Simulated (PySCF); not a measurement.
## Electronic structure of C3H8B2N (SMILES [BH]BNC1CC1) (doublet) in real space

The calculation's input:

```
{"job": {"kind": "epr", "basis": "pcH-1"}, "charge": 0, "multiplicity": 2}
B      3.144263    -0.873393     0.771738
B      1.872243    -0.580735    -0.050483
N      0.577690    -0.152178     0.340048
C     -0.529515     0.103867    -0.502168
C     -1.930293    -0.202909    -0.045677
C     -1.485326     1.225507    -0.195182
H      4.183241    -1.130652     1.211600
H      2.002323    -0.742239    -1.225056
H      0.365198     0.011116     1.313391
H     -0.298495    -0.077111    -1.544293
H     -2.065877    -0.585037     0.955525
H     -2.632586    -0.602273    -0.760716
H     -1.881640     1.808411    -1.012282
H     -1.321903     1.797155     0.706454
```

Command:

```sh
OMP_NUM_THREADS=1 python probes_run.py task.json out
```

Geometry: GFN2-xTB.

All numbers below come from PySCF, UKS B3LYP, pcH-1 on B C H N, non-relativistic, mean-field spin-orbit, GIAO.

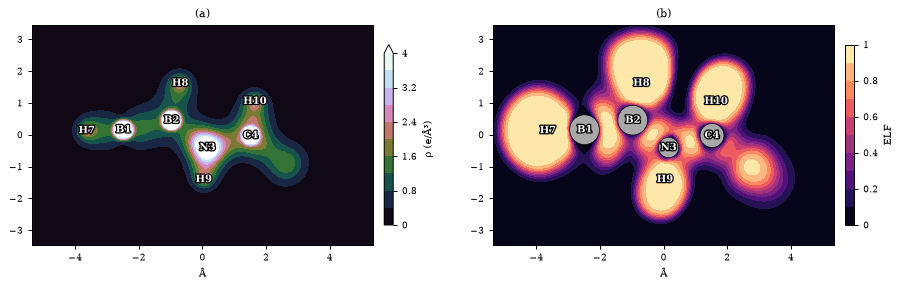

Figure 1. (a) electron density; (b) electron localisation function on the plane of atoms N3, B2 and H8. Grey discs cover the atomic cores in the ELF map.

> Interpret the plot.

The section cuts through B, N, C and H sites. C–N (1.41 Å): the density is about 2.1 e/Å³ at the midpoint; the ELF peaks at about 0.95 between the atoms, as expected for a shared electron pair. B–N (1.42 Å): ρ is about 1.8 e/Å³ halfway; the ELF peaks at about 0.90 between the atoms (a polar covalent bond). B–B (1.54 Å): the density is about 1.3 e/Å³ at the midpoint; the ELF peaks at about 0.95 between the atoms: localised, covalent bonding. N–H (1.01 Å): ρ at the midpoint is about 2.9 e/Å³; the ELF climbs to about 1 towards the hydrogen, as it does in any bond to H (an ordinary covalent bond to hydrogen). C–H (1.08 Å): ρ is about 2.1 e/Å³ halfway; the ELF climbs to about 1 towards the hydrogen: a covalent bond by its length.

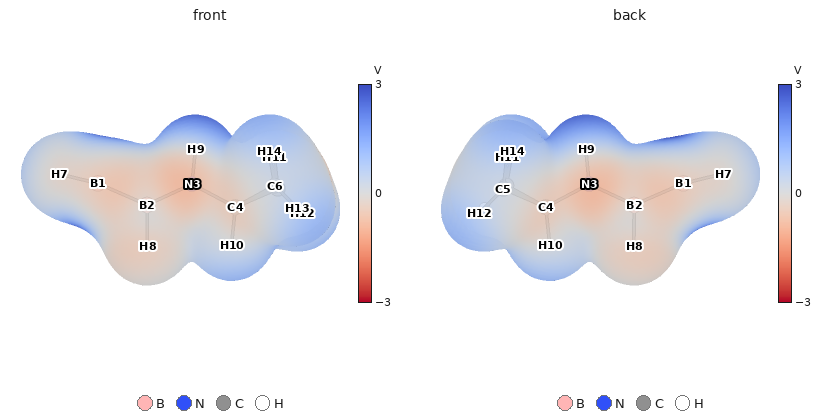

Figure 2. The electrostatic potential painted on the density surface at 0.004 e/bohr³, seen from the front and from behind; red is negative and blue positive.

> Which sites attract a positive test charge, and which a negative one?

A positive charge is drawn to the negative regions and a negative charge to the positive ones. The most negative region (about −0.8 V, or −18 kcal/mol for a unit charge) lies over N3, the most positive (about +2.5 V, or +58 kcal/mol for a unit charge) over B1 and H9.

The PySCF run behind this (14 atoms in its input) took 36 s on one thread of Arm Neoverse V1, with a peak memory of 0.82 GiB. The host was shared, so the time is rough.
